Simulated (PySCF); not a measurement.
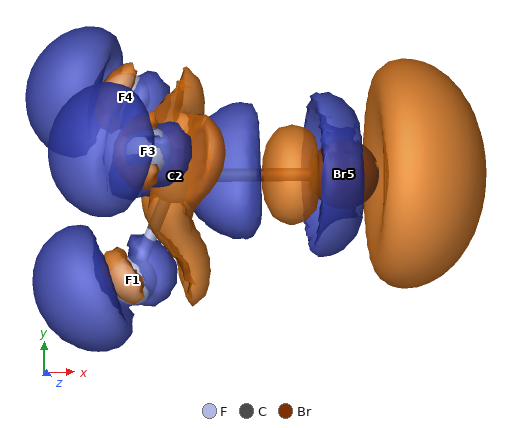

Figure 1: CBrF3, SMILES `FC(F)(F)Br`. Change of the electron density in a uniform field of 0.21 V/Å, surfaces at ±0.0015 e/Å³ (orange: gain, blue: loss).

Computed with PySCF, B3LYP/def2-SVPD, geometry: GFN2-xTB. No frequency check shows the geometry to be a minimum. GFN2-xTB bond lengths at metals and heavier atoms can be off by up to 0.1 Å and shapes distorted, which carries into these values.

The field was applied in both directions; the picture shows the one opposite to the script's first.

Question: Along which Cartesian direction does the field point?

Answer: Along −x: electrons gather on the +x side, against the field.

Question: What dipole is induced, and what polarisability does it imply?

Answer: The induced dipole is 0.48 D (along the field); α along this axis, from the fields in both directions, is 47 bohr³ (6.9 Å³).

Run time: 30 s on 1 thread of Intel(R) Xeon(R) Platinum 8259CL CPU @ 2.50GHz (Skylake/Cascade Lake), on a shared host, peak memory 0.62 GiB.
